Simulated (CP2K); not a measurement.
**SnNH5O (SMILES [NH2][SnH2][OH]), step by step**

Aim: a geometry optimisation (GFN2-xTB), then vibrational wavenumbers of SnNH5O. 

The calculation is run with CP2K 2026.2.

4 further runs of the same task are left out: 1 that didn't finish, 3 set aside as unsound or not needed.

### 1 The structure to begin with

SnNH5O has 8 atoms, charge 0, and is taken as a singlet. SMILES: `[NH2][SnH2][OH]`. All atoms were displaced at random from a relaxed shape. The run starts from this shape.

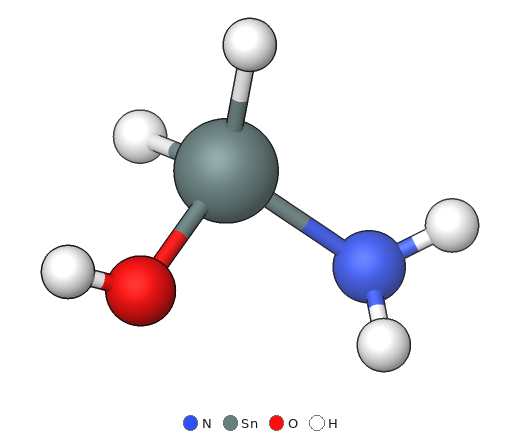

Viewed from a chosen angle; nitrogen blue, tin teal, oxygen red, hydrogen white.

### 2 A structure relaxation at GFN2-xTB (run 1)

molecule.inp reads:

```
&GLOBAL
 PROJECT_NAME molecule
 RUN_TYPE GEO_OPT
 PRINT_LEVEL LOW
&END GLOBAL

&MOTION
 &GEO_OPT
  OPTIMIZER BFGS
  MAX_ITER 100
  MAX_FORCE 1.0E-04
  RMS_FORCE 6.7E-05
 &END GEO_OPT
 ! extra output
 &PRINT
  &TRAJECTORY
   &EACH
    GEO_OPT 1
   &END EACH
  &END TRAJECTORY
  &FORCES ON
   &EACH
    GEO_OPT 1
   &END EACH
  &END FORCES
  &RESTART OFF
  &END RESTART
  &RESTART_HISTORY OFF
  &END RESTART_HISTORY
 &END PRINT
&END MOTION

&FORCE_EVAL
 METHOD QUICKSTEP
 &DFT
  &QS
   METHOD XTB
   EPS_DEFAULT 1.0E-10
   &XTB
    GFN_TYPE TBLITE
    &TBLITE
     METHOD GFN2
    &END TBLITE
    CHECK_ATOMIC_CHARGES F
   &END XTB
  &END QS
  ! no periodic images
  &POISSON
   PERIODIC NONE
   POISSON_SOLVER ANALYTIC
  &END POISSON
  &SCF
   SCF_GUESS ATOMIC
   EPS_SCF 1.0E-07
   MAX_SCF 150
   ADDED_MOS 8
   &DIAGONALIZATION
    ALGORITHM STANDARD
   &END DIAGONALIZATION
   &MIXING
    METHOD DIRECT_P_MIXING
    ALPHA 0.4
   &END MIXING
   &SMEAR ON
    METHOD FERMI_DIRAC
    ELECTRONIC_TEMPERATURE [K] 300
   &END SMEAR
  &END SCF
  ! extra output
  &PRINT
   &MOMENTS
    PERIODIC F
    REFERENCE COM
    MAX_MOMENT 1
   &END MOMENTS
   &MULLIKEN OFF
   &END MULLIKEN
   &HIRSHFELD OFF
   &END HIRSHFELD
  &END PRINT
 &END DFT
 &SUBSYS
  ! box in angstrom
  &CELL
   ABC 19.6 19.5 19.2
   PERIODIC NONE
  &END CELL
  &COORD
   UNIT bohr
   N     -2.3016996     1.3850067    -1.2248600
   Sn     0.9513486     0.4542448     0.5050029
   O      0.5306200    -3.1093913     0.9806753
   H     -2.2256004     2.6526369    -2.6709276
   H     -3.1273928    -0.2577190    -2.0887332
   H      0.8749867     1.8533848     3.3999745
   H      3.6770007     1.1352095    -0.8751775
   H      1.7166763    -3.9931481     1.8432426
  &END COORD
  &TOPOLOGY
   &CENTER_COORDINATES
   &END CENTER_COORDINATES
  &END TOPOLOGY
 &END SUBSYS
&END FORCE_EVAL
```

The run is started by

```
$ OMP_NUM_THREADS=1 cp2k.psmp -i molecule.inp -o molecule.out
```

What it wrote:

```text
CP2K| version string:                                       CP2K version 2026.2
[...]
 GLOBAL| Method name                                                        CP2K
[...]
 GLOBAL| Run type                                                        GEO_OPT
[...]
                             - Atoms:                                          8
[...]
                             - Spherical basis functions:                     22
[...]
 Number of electrons:                                                         20
[...]
  *** SCF run converged in    28 steps ***
[...]
 ENERGY| Total FORCE_EVAL ( QS ) energy [hartree]            -11.592163777902838
[...]
 OPT| Step number                                                              0
[...]
 OPT| Total energy [hartree]                                      -11.5921637779
[...]
 OPT| Step number                                                             15
[...]
 OPT| Total energy [hartree]                                      -11.5983920166
[...]
 OPT| Step number                                                             16
[...]
 OPT| Total energy [hartree]                                      -11.5983921478
[...]
 ***                    GEOMETRY OPTIMIZATION COMPLETED                      ***
[...]
  *** SCF run converged in     1 steps ***
[...]
  Fermi energy:                                                -0.24311016581267
[...]
 TB_DIPOLE| Moment [Debye]          0.99959464       1.12332190      -0.06649738
 TB_DIPOLE| Derivative [a.u.]       0.00000000       0.00000000       0.00000000
 ENERGY| Total FORCE_EVAL ( QS ) energy [hartree]            -11.598392147773501
[...]
```

Wall time 1.6 s (1 thread of AMD EPYC 7R43 (Zen 3), shared host); peak memory 0.18 GiB.

The path in brief:

```tsv
step	energy from the first frame kept (eV)	largest force (eV/Å)
1	0.0000	0.8263
2	-0.0146	0.1135
3	-0.0155	0.0767
4	-0.0161	0.0271
5	-0.0162	0.0189
6	-0.0162	0.0189
7	-0.0163	0.0109
8	-0.0163	0.0071
9	-0.0163	0.0143
10	-0.0163	0.0218
11	-0.0164	0.0201
12	-0.0164	0.0091
13	-0.0164	0.0039
14	-0.0164	0.0086
15	-0.0164	0.0086
16	-0.0164	0.0046
17	-0.0164	0.0046
```

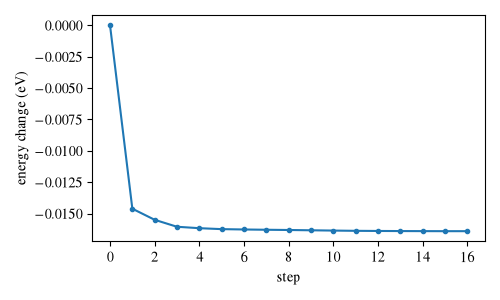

Energy along the run.

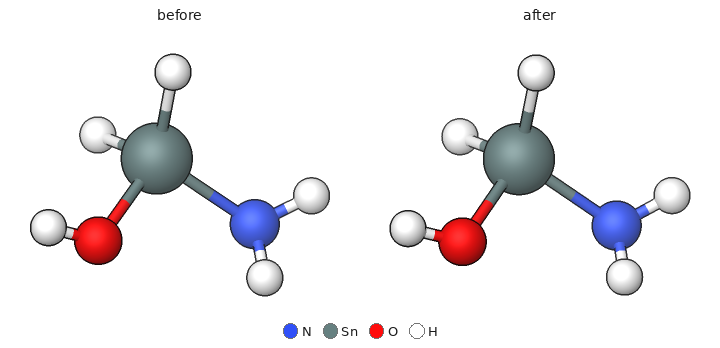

Before and after, at one scale.

After the run. Bond lengths: N1–Sn2 1.990 Å, Sn2–O3 1.950 Å, N1–H4 1.011 Å, N1–H5 1.012 Å, Sn2–H6 1.668 Å, Sn2–H7 1.692 Å, O3–H8 0.954 Å. Angles: N1–Sn2–O3 100.0°, N1–Sn2–H6 108.9°, N1–Sn2–H7 118.4°, O3–Sn2–H6 109.4°, O3–Sn2–H7 108.6°, Sn2–N1–H4 116.6°, Sn2–N1–H5 111.4°, Sn2–O3–H8 117.6°, H6–Sn2–H7 110.8°, H4–N1–H5 107.4°.

### 3 Vibrational wavenumbers at GFN2-xTB (run 2)

run.py reads:

```python
import numpy as np
from ase import Atoms
from ase.calculators.cp2k import CP2K
from ase.vibrations import Vibrations
from ase.thermochemistry import IdealGasThermo

atoms = Atoms(['N', 'Sn', 'O', 'H', 'H', 'H', 'H', 'H'],
              positions=[(8.440106, 10.812573, 8.740354),
                         (10.133553, 10.378618, 9.691922),
                         (9.934686, 8.447256, 9.870296),
                         (8.497051, 11.507876, 8.008507),
                         (8.018095, 9.984488, 8.339807),
                         (10.099366, 11.081970, 11.203673),
                         (11.600860, 10.701639, 8.912825),
                         (10.563690, 7.986668, 10.420216)])
atoms.set_cell([19.6, 19.5, 19.2])
atoms.center()
inp = """
&FORCE_EVAL
    METHOD QS
    &DFT
        CHARGE 0
        MULTIPLICITY 1
        ! Quickstep
        &QS
            METHOD XTB
            EPS_DEFAULT 1.0E-10
            &XTB
                GFN_TYPE TBLITE
                &TBLITE
                    METHOD GFN2
                &END TBLITE
                CHECK_ATOMIC_CHARGES F
            &END XTB
        &END QS
        ! isolated system
        &POISSON
            PERIODIC NONE
            POISSON_SOLVER ANALYTIC
        &END POISSON
        ! self-consistent field
        &SCF
            SCF_GUESS ATOMIC
            EPS_SCF 1.0E-08
            MAX_SCF 150
            ADDED_MOS 8
            &DIAGONALIZATION
                ALGORITHM STANDARD
            &END DIAGONALIZATION
            &MIXING
                METHOD DIRECT_P_MIXING
                ALPHA 0.4
            &END MIXING
            &SMEAR ON
                METHOD FERMI_DIRAC
                ELECTRONIC_TEMPERATURE [K] 300
            &END SMEAR
        &END SCF
        ! extra output
        &PRINT
            &MOMENTS
                PERIODIC F
                REFERENCE COM
                MAX_MOMENT 1
            &END MOMENTS
            &MULLIKEN OFF
            &END MULLIKEN
            &HIRSHFELD OFF
            &END HIRSHFELD
        &END PRINT
    &END DFT
    &SUBSYS
    &END SUBSYS
&END FORCE_EVAL
"""
calc = CP2K(command="cp2k.psmp -s", label="calc", inp=inp, basis_set=None, basis_set_file=None, potential_file=None, pseudo_potential=None, xc=None, cutoff=None, max_scf=None, charge=None, uks=False,
            force_eval_method=None, print_level="LOW", poisson_solver=None, stress_tensor=False)
atoms.calc = calc
energy = atoms.get_potential_energy()
print(f"energy {energy:.6f} eV")
vib = Vibrations(atoms, delta=0.005)
vib.run()
vib.summary()
modes = vib.get_energies()[-18:]
thermo = IdealGasThermo(vib_energies=modes, potentialenergy=energy, atoms=atoms, geometry="nonlinear", symmetrynumber=1, spin=0, ignore_imag_modes=True)
thermo.get_gibbs_energy(temperature=298.15, pressure=101325.0)
```

The run is started by

```
$ OMP_NUM_THREADS=1 python run.py
```

What it wrote:

```text
energy -315.608301 eV
---------------------
  #    meV     cm^-1
---------------------
  0    0.4i      3.4i
  1    0.0i      0.0i
  2    0.0i      0.0i
  3    0.0       0.0
  4    0.5       3.8
  5    0.7       5.7
  6   15.9     127.9
  7   19.6     158.1
  8   23.9     192.5
  9   48.7     392.8
 10   55.5     447.7
 11   56.9     458.8
 12   64.8     522.5
 13   69.6     561.0
 14   81.5     657.2
 15   85.6     690.8
 16   94.8     764.9
 17  100.1     807.1
 18  182.6    1472.5
 19  188.6    1521.4
 20  211.9    1709.3
 21  422.9    3410.8
 22  426.6    3440.8
 23  456.6    3682.7
---------------------
Zero-point energy: 1.304 eV
Enthalpy components at T = 298.15 K:
===============================
Enthalpy components at T = 298.15 K:
===============================
E_pot               -315.608 eV
E_ZPE                  1.303 eV
Cv_trans (0->T)        0.039 eV
Cv_rot (0->T)          0.039 eV
Cv_vib (0->T)          0.096 eV
-------------------------------
U                   -314.132 eV
===============================
(C_v -> C_p)           0.026 eV
-------------------------------
H                   -314.106 eV
===============================

Entropy components at T = 298.15 K and P = 101325.0 Pa:
=================================================
{"":15s}{"S":13s}     {"T*S:13s}
S_trans (1 bar)    0.0017791 eV/K        0.530 eV
S_rot              0.0010720 eV/K        0.320 eV
S_elec             0.0000000 eV/K        0.000 eV
S_vib              0.0005459 eV/K        0.163 eV
S (1 bar -> P)    -0.0000011 eV/K       -0.000 eV
-------------------------------------------------
S                  0.0033959 eV/K        1.012 eV
=================================================

Free energy components at T = 298.15 K and P = 101325.0 Pa:
=======================
    H       -314.106 eV
 -T*S         -1.012 eV
-----------------------
    G       -315.119 eV
=======================
```

calc.out:

```text
CP2K| version string:                                       CP2K version 2026.2
 CP2K| Input file name                                                  calc.inp

[... 130 lines left out ...]
  Total energy (extrapolated to T->0):                        -11.59839214783982
[... 50 lines left out ...]
 TB_DIPOLE| Dipole type                                             non-periodic
[... 49 lines left out ...]
 TB_DIPOLE| Ref. Point [Bohr]      18.77856403      19.30501319      18.15532830
[... 49 lines left out ...]
 TB_DIPOLE| Moment [a.u.]           0.39243803       0.44497799      -0.02619375
[... 49 lines left out ...]
 TB_DIPOLE| Moment [Debye]          1.00172114       1.11562585      -0.06639035
[... 49 lines left out ...]
 TB_DIPOLE| Derivative [a.u.]       0.00000000       0.00000000       0.00000000
[... 63 lines left out ...]
  Step     Update method      Time    Convergence         Total energy    Change
[... 15 lines left out ...]
  *** SCF run converged in    13 steps ***

  Core Hamiltonian energy:                                    -11.70600767363594
  Repulsive potential energy:                                   0.06857524080288
  Electrostatic energy:                                         0.04241442713832
  Self-consistent dispersion energy:                           -0.00336649740772
  Non-self consistent dispersion energy:                        0.00000226046834
  Correction for halogen bonding:                               0.00000000000000
  Electronic entropic energy:                                  -0.00000000000000
  Fermi energy:                                                -0.24300069019666

  Total energy:                                               -11.5
```

Wall time 3.9 s (1 thread of AMD EPYC 7R43 (Zen 3), shared host); peak memory 0.18 GiB.

### 4 Results

```
                                                                  quantity             value
                                  run 1, GFN2-xTB: total energy at the end      -11.59839 Eh
                run 1, GFN2-xTB: dipole moment (from atomic charges alone)            1.51 D
                               run 2, GFN2-xTB: lowest harmonic wavenumber          128 cm⁻¹
                              run 2, GFN2-xTB: highest harmonic wavenumber         3683 cm⁻¹
                                        run 2, GFN2-xTB: zero-point energy      125.7 kJ/mol
run 2, GFN2-xTB: ideal-gas entropy at 298.15 K (symmetry number 1 as used)  78.3 cal/(mol K)
```

**Reading.** The dipole (run 1, GFN2-xTB) comes from point charges on the atoms alone, without atomic dipoles, so it is partial. The optimisation (run 1, GFN2-xTB) took 16 steps and changed the energy by -0.169 eV. All 18 modes (run 2, GFN2-xTB) are real, so the shape is a minimum at this level.
